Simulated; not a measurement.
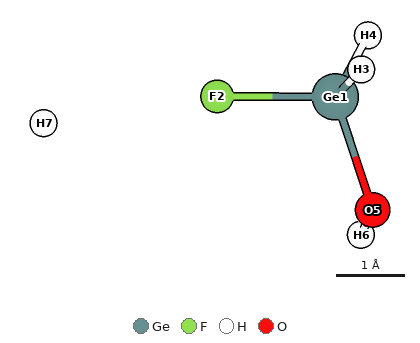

Figure 1. The structure as given in the input (ball-and-stick view, seen at a tilt; atoms are numbered from 1 in the order of the input). Sticks mark near contacts. Bond lengths as drawn: F–Ge 1.75 Å, Ge–H 1.53 to 1.54 Å, Ge–O 1.77 Å and H–O 0.97 Å.

Nudged elastic band of GeH$_{4}$OF

System: GeH$_{4}$OF, multiplicity 2.
Method: UKS B3LYP-D4/def2-SVP.

It belongs to a series of runs on one base structure; here: band between the two ends. Figures and captions count atoms from 1; the log counts them from 0 in places.

## Input
```yaml
crystal:
  periodic: [false, false, false]
  atoms:
    - { symbol: Ge, position_ang: [0.047365, -0.01713, -0.150725] }
    - { symbol: F, position_ang: [0.201872, 0.122566, 1.58658] }
    - { symbol: H, position_ang: [1.454767, -0.019561, -0.750123] }
    - { symbol: H, position_ang: [-0.894922, 1.127031, -0.566451] }
    - { symbol: O, position_ang: [-0.633985, -1.610185, -0.510739] }
    - { symbol: H, position_ang: [-1.539028, -1.725669, -0.191421] }
    - { symbol: H, position_ang: [-0.026469, 0.033448, 4.224079] }
magnetization:
  spin_polarized: true
  initial_magnetization: 1
basis:
  gaussian: { orbitals: def2-SVP }
hamiltonian:
  xc: b3lyp
  dispersion: d4
neb:
  order_check: false
  images: 7
  f_tol: 0.05
  max_iterations: 60
  final_atoms:
    - { symbol: Ge, position_ang: [-0.14625535, 0.47006058, -0.2367048] }
    - { symbol: F, position_ang: [0.38943223, -0.18382893, 2.71587711] }
    - { symbol: H, position_ang: [1.39865903, 0.35861711, -0.28887797] }
    - { symbol: H, position_ang: [-0.78329721, 0.42195748, -1.66702418] }
    - { symbol: O, position_ang: [-0.6358994, -1.09744943, 0.57595629] }
    - { symbol: H, position_ang: [-1.57060167, -1.31790546, 0.45989318] }
    - { symbol: H, position_ang: [-0.04243763, -0.74095135, 2.08208038] }
  initial_path:
    images:
      - { positions_ang: [[0.047365, -0.01713, -0.150725], [0.201872, 0.122566, 1.58658], [1.454767, -0.019561, -0.750123], [-0.894922, 1.127031, -0.566451], [-0.633985, -1.610185, -0.510739], [-1.539028, -1.725669, -0.191421], [-0.026469, 0.033448, 4.224079]] }
      - { positions_ang: [[0.03476678, -0.01286896, -0.11334257], [0.15346454, 0.09197448, 1.67212795], [1.45495848, -0.01472756, -0.69407258], [-0.85518516, 1.16144078, -0.55316608], [-0.68554333, -1.56874777, -0.52942992], [-1.47685112, -1.77175212, -0.0961638], [-0.01601019, 0.02518115, 3.955247]] }
      - { positions_ang: [[0.02216856, -0.00860793, -0.07596014], [0.10505708, 0.06138297, 1.7576759], [1.45514996, -0.00989411, -0.63802216], [-0.81544831, 1.19585056, -0.53988116], [-0.73710165, -1.52731054, -0.54812084], [-1.41467425, -1.81783525, -0.0009066], [-0.00555139, 0.0169143, 3.68641499]] }
      - { positions_ang: [[0.00957035, -0.00434689, -0.0385777], [0.05664962, 0.03079145, 1.84322385], [1.45534143, -0.00506067, -0.58197174], [-0.77571147, 1.23026034, -0.52659624], [-0.78865998, -1.48587331, -0.56681176], [-1.35249737, -1.86391837, 0.09435061], [0.00490742, 0.00864744, 3.41758299]] }
      - { positions_ang: [[-0.00302787, -8.585e-05, -0.00119527], [0.00824216, 0.00019994, 1.9287718], [1.45553291, -0.00022722, -0.52592132], [-0.73597463, 1.26467012, -0.51331133], [-0.84021831, -1.44443608, -0.58550268], [-1.29032049, -1.9100015, 0.18960781], [0.01536623, 0.00038059, 3.14875099]] }
      - { positions_ang: [[-0.03883474, 0.11745076, -0.06007266], [0.10353968, -0.04580728, 2.12554813], [1.44131444, 0.08948386, -0.46666048], [-0.74780527, 1.05399196, -0.80173954], [-0.78913858, -1.35768941, -0.29513794], [-1.36039079, -1.76197749, 0.25717915], [0.00091526, -0.18495239, 2.88208333]] }
      - { positions_ang: [[-0.07464161, 0.23498736, -0.11895004], [0.1988372, -0.0918145, 2.32232445], [1.42709597, 0.17919494, -0.40739965], [-0.75963592, 0.8433138, -1.09016775], [-0.73805886, -1.27094275, -0.00477319], [-1.43046108, -1.61395348, 0.32475049], [-0.0135357, -0.37028538, 2.61541568]] }
      - { positions_ang: [[-0.11044848, 0.35252397, -0.17782742], [0.29413471, -0.13782171, 2.51910078], [1.4128775, 0.26890603, -0.34813881], [-0.77146657, 0.63263564, -1.37859597], [-0.68697913, -1.18419609, 0.28559155], [-1.50053138, -1.46592947, 0.39232184], [-0.02798666, -0.55561837, 2.34874803]] }
      - { positions_ang: [[-0.14625535, 0.47006058, -0.2367048], [0.38943223, -0.18382893, 2.71587711], [1.39865903, 0.35861711, -0.28887797], [-0.78329721, 0.42195748, -1.66702418], [-0.6358994, -1.09744943, 0.57595629], [-1.57060167, -1.31790546, 0.45989318], [-0.04243763, -0.74095135, 2.08208038]] }
```

Run as:
```bash
dft run input.yaml --threads 2 --pin off --max-ram 3072MiB --backend cpu --events-out ev --progress --plain --runs-dir out
```

## Output
```
Engine: dft, aarch64-unknown-linux-gnu
Functional definition: B3LYP
  parameter a0 = 0.2
  parameter ax = 0.72
  parameter ac = 0.81
  exchange = (1 - a0 - ax)*slater_x + ax*b88_x + a0*exact_x
  correlation = (1 - ac)*vwn_rpa_c + ac*lyp_c
836 factors; integrals over basis functions are off by at most 3.4e-4 eV
mean field evaluation 1: about -61330.4400 eV, gradient 4.3e1 eV
mean field evaluation 2: about -61313.3121 eV, gradient 8.0e1 eV
mean field evaluation 4: about -61336.2658 eV, gradient 5.3e0 eV
mean field evaluation 8: about -61336.3606 eV, gradient 4.5e-2 eV
mean field -61336.36059463 eV, -2254.0696765743 hartree, gradient 3.6e-5 eV, S^2 0.750034; 0 other end points of the search recorded, 0 dependent functions left out
the calculation of the forces begins
reference -61336.36086581 eV, -2254.0696865399 hartree; 27, 26 occupied and 53, 54 virtual orbitals, 836 factors
838 factors; integrals over basis functions are off by at most 8.9e-4 eV
mean field evaluation 16: about -61331.7804 eV, gradient 4.0e1 eV
mean field evaluation 32: about -61337.0626 eV, gradient 3.7e-5 eV
mean field -61337.06264427 eV, -2254.0954764227 hartree, gradient 3.7e-5 eV, S^2 0.751462; 0 other end points of the search recorded, 0 dependent functions left out
[... from here on the field's lines of each further geometry are left out, up to the last ...]
NEB iter   1: max|band force component| = 1.639e2 eV/Å  barrier→ = 29.9633 eV  barrier← = 30.6738 eV  Δτ_max = 0.1942 Å  (244 SCF iters)
NEB iter   2: max|band force component| = 8.238e1 eV/Å  barrier→ = 14.2390 eV  barrier← = 14.9496 eV  Δτ_max = 0.1965 Å  (213 SCF iters)
NEB iter   3: max|band force component| = 4.787e1 eV/Å  barrier→ = 5.9545 eV  barrier← = 6.6650 eV  Δτ_max = 0.1996 Å  (211 SCF iters)
NEB iter   4: max|band force component| = 2.441e1 eV/Å  barrier→ = 1.8123 eV  barrier← = 2.5229 eV  Δτ_max = 0.2000 Å  (223 SCF iters)
NEB iter   5: max|band force component| = 1.192e1 eV/Å  barrier→ = 0.6529 eV  barrier← = 1.3634 eV  Δτ_max = 0.1727 Å  (221 SCF iters)
NEB iter   6: max|band force component| = 2.488e0 eV/Å  barrier→ = 0.5222 eV  barrier← = 1.2327 eV  Δτ_max = 0.0906 Å  (208 SCF iters)
NEB iter   7: max|band force component| = 2.119e0 eV/Å  barrier→ = 0.3943 eV  barrier← = 1.1048 eV  Δτ_max = 0.0877 Å  (206 SCF iters)
NEB iter   8: max|band force component| = 1.681e0 eV/Å  barrier→ = 0.2683 eV  barrier← = 0.9788 eV  Δτ_max = 0.0447 Å  (204 SCF iters)
NEB iter   9: max|band force component| = 1.193e0 eV/Å  barrier→ = 0.2396 eV  barrier← = 0.9501 eV  CI = image 3  Δτ_max = 0.0907 Å  (197 SCF iters)
NEB iter  10: max|band force component| = 1.355e0 eV/Å  barrier→ = 0.3374 eV  barrier← = 1.0480 eV  CI = image 3  Δτ_max = 0.1850 Å  (204 SCF iters)
NEB iter  11: max|band force component| = 2.318e0 eV/Å  barrier→ = 0.6563 eV  barrier← = 1.3668 eV  CI = image 3  Δτ_max = 0.2000 Å  (209 SCF iters)
NEB iter  12: max|band force component| = 1.432e0 eV/Å  barrier→ = 0.9596 eV  barrier← = 1.6701 eV  CI = image 3  Δτ_max = 0.2000 Å  (209 SCF iters)
NEB iter  13: max|band force component| = 1.896e0 eV/Å  barrier→ = 0.8999 eV  barrier← = 1.6104 eV  CI = image 3  Δτ_max = 0.1013 Å  (213 SCF iters)
NEB iter  14: max|band force component| = 3.330e-1 eV/Å  barrier→ = 0.9789 eV  barrier← = 1.6894 eV  CI = image 3  Δτ_max = 0.0727 Å  (207 SCF iters)
NEB iter  15: max|band force component| = 1.184e-1 eV/Å  barrier→ = 0.9721 eV  barrier← = 1.6826 eV  CI = image 3  Δτ_max = 0.1346 Å  (194 SCF iters)
NEB iter  16: max|band force component| = 1.200e-1 eV/Å  barrier→ = 0.9702 eV  barrier← = 1.6808 eV  CI = image 3  Δτ_max = 0.0680 Å  (198 SCF iters)
NEB iter  17: max|band force component| = 9.442e-2 eV/Å  barrier→ = 0.9680 eV  barrier← = 1.6785 eV  CI = image 3  Δτ_max = 0.0680 Å  (192 SCF iters)
NEB iter  18: max|band force component| = 1.068e-1 eV/Å  barrier→ = 0.9666 eV  barrier← = 1.6771 eV  CI = image 3  Δτ_max = 0.0340 Å  (198 SCF iters)
NEB iter  19: max|band force component| = 6.995e-2 eV/Å  barrier→ = 0.9661 eV  barrier← = 1.6766 eV  CI = image 3  Δτ_max = 0.0340 Å  (192 SCF iters)
NEB iter  20: max|band force component| = 5.082e-2 eV/Å  barrier→ = 0.9658 eV  barrier← = 1.6763 eV  CI = image 3  Δτ_max = 0.0687 Å  (193 SCF iters)
NEB iter  21: max|band force component| = 6.360e-2 eV/Å  barrier→ = 0.9656 eV  barrier← = 1.6762 eV  CI = image 3  Δτ_max = 0.0341 Å  (197 SCF iters)
NEB iter  22: max|band force component| = 6.611e-2 eV/Å  barrier→ = 0.9656 eV  barrier← = 1.6761 eV  CI = image 3  Δτ_max = 0.0340 Å  (189 SCF iters)
NEB iter  23: max|band force component| = 6.830e-2 eV/Å  barrier→ = 0.9655 eV  barrier← = 1.6761 eV  CI = image 3  Δτ_max = 0.0341 Å  (188 SCF iters)
NEB iter  24: max|band force component| = 8.975e-2 eV/Å  barrier→ = 0.9655 eV  barrier← = 1.6760 eV  CI = image 3  Δτ_max = 0.0341 Å  (186 SCF iters)
NEB iter  25: max|band force component| = 1.466e-1 eV/Å  barrier→ = 0.9655 eV  barrier← = 1.6760 eV  CI = image 3  Δτ_max = 0.0341 Å  (188 SCF iters)
NEB iter  26: max|band force component| = 1.553e-1 eV/Å  barrier→ = 0.9654 eV  barrier← = 1.6760 eV  CI = image 3  Δτ_max = 0.0342 Å  (182 SCF iters)
NEB iter  27: max|band force component| = 3.111e-1 eV/Å  barrier→ = 0.9654 eV  barrier← = 1.6760 eV  CI = image 3  Δτ_max = 0.0169 Å  (186 SCF iters)
NEB iter  28: max|band force component| = 1.951e-1 eV/Å  barrier→ = 0.9654 eV  barrier← = 1.6760 eV  CI = image 3  Δτ_max = 0.0338 Å  (179 SCF iters)
NEB iter  29: max|band force component| = 1.964e-1 eV/Å  barrier→ = 0.9654 eV  barrier← = 1.6760 eV  CI = image 3  Δτ_max = 0.0689 Å  (185 SCF iters)
NEB iter  30: max|band force component| = 1.270e-1 eV/Å  barrier→ = 0.9654 eV  barrier← = 1.6760 eV  CI = image 3  Δτ_max = 0.1334 Å  (187 SCF iters)
NEB iter  31: max|band force component| = 1.134e-1 eV/Å  barrier→ = 0.9654 eV  barrier← = 1.6760 eV  CI = image 3  Δτ_max = 0.1323 Å  (186 SCF iters)
NEB iter  32: max|band force component| = 1.638e-1 eV/Å  barrier→ = 0.9654 eV  barrier← = 1.6760 eV  CI = image 3  Δτ_max = 0.0674 Å  (186 SCF iters)
NEB iter  33: max|band force component| = 1.225e-1 eV/Å  barrier→ = 0.9654 eV  barrier← = 1.6760 eV  CI = image 3  Δτ_max = 0.0672 Å  (181 SCF iters)
NEB iter  34: max|band force component| = 1.064e-1 eV/Å  barrier→ = 0.9654 eV  barrier← = 1.6760 eV  CI = image 3  Δτ_max = 0.0673 Å  (185 SCF iters)
NEB iter  35: max|band force component| = 5.041e-2 eV/Å  barrier→ = 0.9654 eV  barrier← = 1.6760 eV  CI = image 3  Δτ_max = 0.1248 Å  (167 SCF iters)
the calculation of the forces begins
reference -61336.99829910 eV, -2254.0931117811 hartree; 27, 26 occupied and 53, 54 virtual orbitals, 836 factors
838 factors; integrals over basis functions are off by at most 1.8e-3 eV
mean field evaluation 1632: about -61335.3914 eV, gradient 2.5e-2 eV
mean field -61335.39144448 eV, -2254.0340609629 hartree, gradient 1.4e-5 eV, S^2 0.756029; 1 other end points of the search recorded, 0 dependent functions left out
the calculation of the forces begins
reference -61335.39169419 eV, -2254.0340701397 hartree; 27, 26 occupied and 53, 54 virtual orbitals, 838 factors
NEB iter  36: max|band force component| = 3.884e-2 eV/Å  barrier→ = 0.9654 eV  barrier← = 1.6760 eV  CI = image 3  Δτ_max = 0.0000 Å  (381 SCF iters)
```

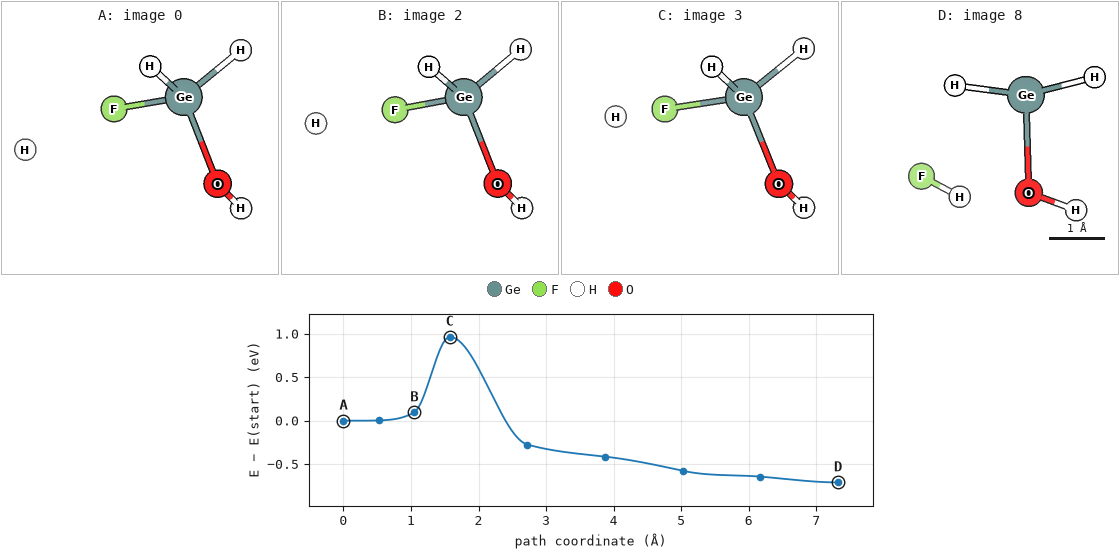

Figure 2. Images of the last band (counted from 0; ball-and-stick, seen at a tilt) above the energy along the path; the line is a cubic interpolation that uses the forces. The highest image is number 3, 0.965 eV above the start and 1.676 eV above the end (the climbing image); the end lies 0.711 eV below the start. The path is 7.32 Å long. The band converged in 36 iterations.

```
Total energy: -61335.53154254 eV, -2254.0392094719 hartree
Atom 0 at     0.023586    -0.040759     0.037438 Å, force     0.000046    -0.000134    -0.000049 eV/Å
Atom 1 at     0.078971     0.069435     2.039549 Å, force    -0.000047     0.000185    -0.000063 eV/Å
Atom 2 at     1.460392    -0.050553    -0.523148 Å, force    -0.000002    -0.000007    -0.000001 eV/Å
Atom 3 at    -0.846584     1.137931    -0.483035 Å, force    -0.000021     0.000016    -0.000030 eV/Å
Atom 4 at    -0.663820    -1.612473    -0.454649 Å, force    -0.000003     0.000161     0.000121 eV/Å
Atom 5 at    -1.596346    -1.709652    -0.218273 Å, force     0.000010    -0.000065    -0.000016 eV/Å
Atom 6 at     0.153400     0.116571     3.243317 Å, force     0.000017    -0.000157     0.000039 eV/Å
Dipole moment:    -0.215627     0.152666    -0.070092 e Å
this run last wrote the band of iteration 36 to [file]
```

## The last band as extended XYZ (Å, eV, eV/Å)
```
7
Properties=species:S:1:pos:R:3:forces:R:3 image=0 energy=-61336.49672
Ge    0.0474   -0.0171   -0.1507    0.0250   0.0209  -0.0063
F     0.2019    0.1226    1.5866   -0.0095  -0.0046   0.0069
H     1.4548   -0.0196   -0.7501    0.0012   0.0028  -0.0068
H    -0.8949    1.1270   -0.5665    0.0007  -0.0013   0.0005
O    -0.6340   -1.6102   -0.5107   -0.0107  -0.0046   0.0057
H    -1.5390   -1.7257   -0.1914   -0.0061  -0.0121   0.0022
H    -0.0265    0.0334    4.2241   -0.0006  -0.0010  -0.0023
7
Properties=species:S:1:pos:R:3:forces:R:3 image=1 energy=-61336.49369
Ge    0.0164   -0.0077   -0.1046    0.0068   0.0113   0.0070
F    -0.0493    0.2230    1.6301   -0.0032  -0.0018  -0.0428
H     1.4860   -0.0709   -0.5249   -0.0001  -0.0020   0.0016
H    -0.8333    1.1347   -0.6885   -0.0062   0.0003  -0.0110
O    -0.6593   -1.6037   -0.4636   -0.0033   0.0006   0.0069
H    -1.5926   -1.6940   -0.2278    0.0003  -0.0012  -0.0023
H     0.2417   -0.0708    4.0204    0.0057  -0.0072   0.0406
7
Properties=species:S:1:pos:R:3:forces:R:3 image=2 energy=-61336.40133
Ge    0.0280   -0.0293   -0.0257    0.0029  -0.0019  -0.1080
F     0.0456    0.0352    1.7262   -0.0248   0.0016  -0.2951
H     1.4773   -0.0368   -0.5130    0.0108  -0.0096  -0.0052
H    -0.8529    1.1541   -0.4629   -0.0110   0.0002  -0.0019
O    -0.6561   -1.5925   -0.4938   -0.0037   0.0059  -0.0085
H    -1.5849   -1.7013   -0.2486    0.0023  -0.0043   0.0018
H     0.1526    0.0810    3.6590    0.0234   0.0080   0.4169
7
Properties=species:S:1:pos:R:3:forces:R:3 image=3 energy=-61335.53129
Ge    0.0236   -0.0408    0.0374    0.0000  -0.0001   0.0000
F     0.0790    0.0694    2.0395    0.0000   0.0002  -0.0001
H     1.4604   -0.0506   -0.5231    0.0000   0.0000   0.0000
H    -0.8466    1.1379   -0.4830    0.0000   0.0000   0.0000
O    -0.6638   -1.6125   -0.4546    0.0000   0.0002   0.0001
H    -1.5963   -1.7097   -0.2183    0.0000  -0.0001   0.0000
H     0.1534    0.1166    3.2433    0.0000  -0.0002   0.0000
7
Properties=species:S:1:pos:R:3:forces:R:3 image=4 energy=-61336.77126
Ge    0.2246   -0.0533   -0.0573    0.0543  -0.0054  -0.0263
F    -0.5363    0.0887    2.7371   -0.1815   0.0171   0.1885
H     1.4643   -0.0789   -0.9984    0.0025  -0.0051  -0.1260
H    -0.7199    1.1487   -0.3958    0.0307  -0.0072   0.0128
O    -0.6365   -1.5812   -0.4601    0.0193  -0.0011   0.0035
H    -1.5468   -1.5932   -0.1334    0.0231   0.0215   0.0278
H     0.3602   -0.0204    2.9490    0.0514  -0.0197  -0.0803
7
Properties=species:S:1:pos:R:3:forces:R:3 image=5 energy=-61336.91040
Ge    0.3705    0.0291   -0.2083    0.0098  -0.0142  -0.0127
F    -0.7711   -0.1379    2.6143   -0.0186  -0.0319  -0.0154
H     1.2883   -0.1964   -1.4391   -0.0111  -0.0056  -0.0380
H    -0.5794    1.2514   -0.4103    0.0158   0.0193  -0.0001
O    -0.5963   -1.4805   -0.1126    0.0195   0.0384   0.0349
H    -1.2618   -1.4108    0.5880    0.0323   0.0140   0.0644
H     0.1595   -0.1443    2.6093   -0.0478  -0.0200  -0.0330
7
Properties=species:S:1:pos:R:3:forces:R:3 image=6 energy=-61337.07293
Ge    0.3947    0.2499   -0.2327    0.0133   0.0432  -0.0022
F    -0.5780    0.0286    2.7422    0.0566   0.0310   0.0262
H     1.2555   -0.1729   -1.4593   -0.0083  -0.0145  -0.0050
H    -0.8539    1.0871   -0.6326   -0.0286  -0.0187  -0.0419
O    -0.2115   -1.3102    0.5018    0.0560   0.0512   0.1401
H    -1.1786   -1.3458    0.5508   -0.0062   0.0460  -0.0184
H    -0.2186   -0.6261    2.1711   -0.0828  -0.1383  -0.0989
7
Properties=species:S:1:pos:R:3:forces:R:3 image=7 energy=-61337.14046
Ge    0.1282    0.4147   -0.2286   -0.0143   0.0080   0.0014
F    -0.1259   -0.1090    2.8866    0.0320  -0.0083   0.0104
H     1.4809    0.0676   -0.9133    0.0087   0.0092   0.0288
H    -0.9883    0.7437   -1.2694   -0.0015  -0.0162  -0.0351
O    -0.3746   -1.1648    0.5536   -0.0134   0.0078   0.0026
H    -1.3227   -1.3372    0.4586   -0.0141   0.0054  -0.0042
H    -0.1879   -0.7044    2.1537    0.0027  -0.0058  -0.0039
7
Properties=species:S:1:pos:R:3:forces:R:3 image=8 energy=-61337.20726
Ge   -0.1463    0.4701   -0.2367   -0.0003  -0.0202  -0.0093
F     0.3894   -0.1838    2.7159   -0.0046  -0.0094  -0.0070
H     1.3987    0.3586   -0.2889   -0.0102   0.0035   0.0028
H    -0.7833    0.4220   -1.6670    0.0068   0.0005   0.0103
O    -0.6359   -1.0974    0.5760    0.0203   0.0249  -0.0198
H    -1.5706   -1.3179    0.4599   -0.0209  -0.0069   0.0043
H    -0.0424   -0.7410    2.0821    0.0089   0.0076   0.0187
```

## Summary

```json
{"quantity": "outcome", "value": "converged"}
{"quantity": "highest image above the start", "value": "0.965 eV"}
{"quantity": "highest image above the end", "value": "1.676 eV"}
{"quantity": "hardware", "value": "2 threads of Arm Neoverse V1, 24 GiB of memory available, shared host"}
{"quantity": "wall time", "value": "8.9 min (CPU time 17 min)"}
{"quantity": "peak memory", "value": "0.22 GiB"}
```

## Notes

Whether the highest image is a saddle point, and of what order, was not checked.
